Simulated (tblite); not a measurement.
**BSiH2F3 (SMILES B[Si](F)(F)F): GFN1-xTB**

Wanted: a geometry optimisation of BSiH2F3. Input form: a Python script.

The calculation is run with tblite 0.8.0.

13 further runs of the same task are left out: 13 set aside as unsound or not needed.

## 1. The system as given

BSiH2F3: 7 atoms, total charge 0, spin state singlet. SMILES: `B[Si](F)(F)F`. The shape is that of a PBE0-D4/def2-TZVP optimisation. The run starts from this shape.

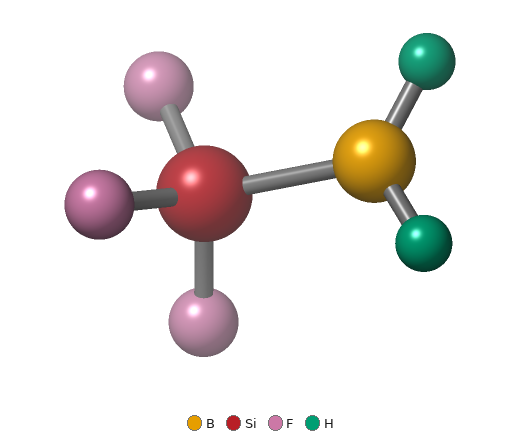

Viewed from a chosen angle; boron amber, silicon red, fluorine pink, hydrogen teal.

## 2. A geometry optimisation at GFN1-xTB

input.xyz

```xyz
7
start geometry
B      0.237400    -1.164700     0.329000
Si    -0.156000     0.719000    -0.229000
F      1.181800     1.433300    -0.682800
F     -1.171200     0.842800    -1.434800
F     -0.772300     1.561500     0.959800
H      0.858700    -1.358200     1.328400
H     -0.117200    -2.101700    -0.316200
```

script.py

```python
import json
import numpy as np
from tblite.interface import Calculator
from tblite.interface import symbols_to_numbers
from scipy.optimize import minimize

symbols = list(map(str, np.loadtxt("input.xyz", skiprows=2, usecols=0, dtype=str, ndmin=1)))
numbers = np.array(symbols_to_numbers(symbols))
positions = np.loadtxt("input.xyz", skiprows=2, usecols=(1, 2, 3), ndmin=2) / 0.5291772

xtb = Calculator("GFN1-xTB", numbers, positions, charge=0, uhf=0)
xtb.set("verbosity", 0)
xtb.set("accuracy", 0.01)
last, frames, energies, grads = [None], [], [], []

def fun(x):
    xtb.update(x.reshape(-1, 3))
    last[0] = xtb.singlepoint(last[0])
    return float(last[0].get('energy')), last[0].get('gradient').ravel()

def show(x):
    e, g = fun(x)
    frames.append(x.reshape(-1, 3).tolist())
    energies.append(e)
    grads.append(g.reshape(-1, 3).tolist())
    print(f"{len(energies) - 1:4d} {e:16.9f} {np.abs(g).max():12.3e} {np.linalg.norm(g):12.3e}")

print("step      energy/Eh       max grad     grad norm")
show(positions.ravel())
opt = minimize(fun, positions.ravel(), jac=True, method="BFGS", callback=show, options={"gtol": 3e-05, "maxiter": 500})
print("converged:", opt.success, "-", opt.message)
fun(opt.x)
result = last[0]
final = opt.x.reshape(-1, 3)
print("final geometry (angstrom)")
for s, p in zip(symbols, final * 0.529177210903):
    print(f"{s:<2} {p[0]:12.6f} {p[1]:12.6f} {p[2]:12.6f}")
print(f"total energy: {result.get('energy'):.8f} Eh")
eps = np.atleast_2d(result.get("orbital-energies")) * 27.211386
occ = np.atleast_2d(result.get("orbital-occupations"))
filled = occ.sum(axis=0) if eps.shape[0] == 1 else occ[0]
homo = np.nonzero(filled > 0.5)[0].max()
print("  MO   occupation   energy/eV")
for i in range(max(0, homo - 4), min(eps.shape[1], homo + 5)):
    print(f"{i + 1:4d} {filled[i]:10.4f} {eps[0, i]:12.4f}")
mu = result.get("dipole") * 2.541746
print(f"|mu|: {np.linalg.norm(mu):.4f} D, components " + " ".join(f"{c:.4f}" for c in mu))
q = result.get("charges")
print("Charges:", " ".join(f"{s}{i + 1}={c:+.4f}" for i, (s, c) in enumerate(zip(symbols, q))))
out = {k: np.asarray(result.get(k)).tolist() for k in ("energy", "gradient", "charges", "dipole", "orbital-energies", "orbital-occupations")}
out.update(symbols=symbols, positions=(positions * 0.529177210903).tolist(), final=final.tolist(), frames=frames, step_energies=energies, grads=grads, success=bool(opt.success))
json.dump(out, open("results.json", "w"))
```

Command:

```bash
$ python script.py
```

What it wrote:

```text
step      energy/Eh       max grad     grad norm
   0    -19.938710828    9.153e-03    1.609e-02
   1    -19.938920579    5.628e-03    1.056e-02
   2    -19.939125656    3.937e-03    8.005e-03
   3    -19.939202123    4.836e-03    8.006e-03
   4    -19.939320500    4.136e-03    6.059e-03
   5    -19.939389663    1.608e-03    3.078e-03
   6    -19.939399723    1.136e-03    2.553e-03
   7    -19.939414643    9.741e-04    2.327e-03
   8    -19.939426023    1.393e-03    2.168e-03
   9    -19.939431971    1.153e-03    1.640e-03
  10    -19.939435831    6.216e-04    1.292e-03
  11    -19.939438787    6.481e-04    1.313e-03
  12    -19.939442009    6.390e-04    1.267e-03
  13    -19.939444041    4.484e-04    7.922e-04
  14    -19.939444640    1.394e-04    2.906e-04
  15    -19.939444734    1.082e-04    1.793e-04
  16    -19.939444783    1.028e-04    1.876e-04
  17    -19.939444866    1.240e-04    2.340e-04
  18    -19.939445008    1.903e-04    3.126e-04
  19    -19.939445247    2.561e-04    4.155e-04
  20    -19.939445626    3.055e-04    5.198e-04
  21    -19.939446099    2.841e-04    5.347e-04
  22    -19.939446400    1.760e-04    3.738e-04
  23    -19.939446567    6.015e-05    1.437e-04
  24    -19.939446597    4.048e-05    9.203e-05
  25    -19.939446610    4.477e-05    8.828e-05
  26    -19.939446628    4.082e-05    8.828e-05
  27    -19.939446649    4.744e-05    7.798e-05
  28    -19.939446662    2.968e-05    4.693e-05
converged: True - Optimization terminated successfully.
final geometry (angstrom)
B      0.234445    -1.148458     0.325899
Si    -0.154623     0.720395    -0.228453
F      1.175867     1.455091    -0.687027
F     -1.173092     0.847577    -1.439100
F     -0.772113     1.580256     0.954254
H      0.849261    -1.407845     1.313704
H     -0.098545    -2.115016    -0.284876
total energy: -19.93944666 Eh
  MO   occupation   energy/eV
  11     2.0000     -14.3991
  12     2.0000     -14.3745
  13     2.0000     -14.3246
  14     2.0000     -13.0007
  15     2.0000     -12.3932
  16     0.0000      -8.9754
  17     0.0000      -3.4340
  18     0.0000      -2.8967
  19     0.0000      -1.5250
|mu|: 2.2754 D, components 0.3950 -2.1526 0.6228
Charges: B1=+0.2282 Si2=+0.5904 F3=-0.2253 F4=-0.2275 F5=-0.2261 H6=-0.0692 H7=-0.0706
```

Run time: 1.4 s. Hardware: 1 thread of Intel Xeon at 2.70GHz, shared host.

The path in brief:

| step | energy from the first frame kept (eV) | largest force (eV/Å) |
| --- | --- | --- |
| 0 | 0.0000 | 0.5060 |
| 2 | -0.0113 | 0.2326 |
| 4 | -0.0166 | 0.2263 |
| 6 | -0.0187 | 0.0626 |
| 8 | -0.0195 | 0.0749 |
| 10 | -0.0197 | 0.0335 |
| 12 | -0.0199 | 0.0376 |
| 14 | -0.0200 | 0.0091 |
| 16 | -0.0200 | 0.0053 |
| 18 | -0.0200 | 0.0112 |
| 20 | -0.0200 | 0.0182 |
| 22 | -0.0200 | 0.0099 |
| 24 | -0.0200 | 0.0021 |
| 26 | -0.0200 | 0.0023 |
| 28 | -0.0200 | 0.0016 |

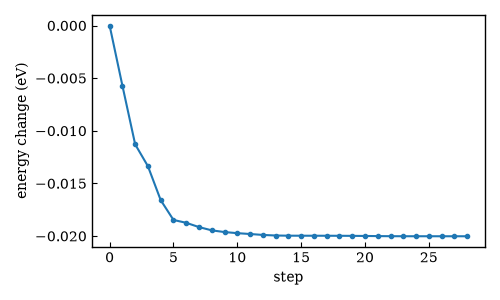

Energy along the run.

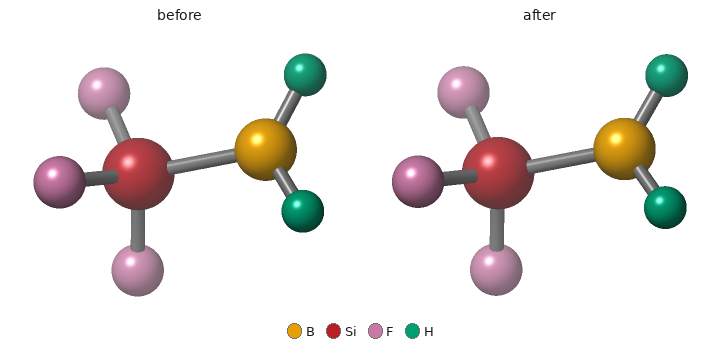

Before and after, at one scale.

After the run. Bond lengths: B1–Si2 1.988 Å, Si2–F3 1.588 Å, Si2–F4 1.587 Å, Si2–F5 1.587 Å, B1–H6 1.192 Å, B1–H7 1.191 Å. Angles: B1–Si2–F3 110.6°, B1–Si2–F4 114.4°, B1–Si2–F5 112.2°, F3–Si2–F4 106.3°, F3–Si2–F5 106.9°, F4–Si2–F5 106.0°, Si2–B1–H6 122.5°, Si2–B1–H7 124.4°, H6–B1–H7 113.1°.

## 3. Results

At GFN1-xTB:

| quantity | value |
| --- | --- |
| total energy at the end | -19.93945 Eh |
| dipole moment | 2.28 D |
| HOMO energy | -12.39 eV |
| LUMO energy | -8.98 eV |
| HOMO–LUMO gap | 3.42 eV |

At the final geometry: Bond lengths: B1–Si2 1.988 Å, Si2–F3 1.588 Å, Si2–F4 1.587 Å, Si2–F5 1.587 Å, B1–H6 1.192 Å, B1–H7 1.191 Å. Angles: B1–Si2–F3 110.6°, B1–Si2–F4 114.4°, B1–Si2–F5 112.2°, F3–Si2–F4 106.3°, F3–Si2–F5 106.9°, F4–Si2–F5 106.0°, Si2–B1–H6 122.5°, Si2–B1–H7 124.4°, H6–B1–H7 113.1°. The optimisation took 28 steps and changed the energy by -0.020 eV.
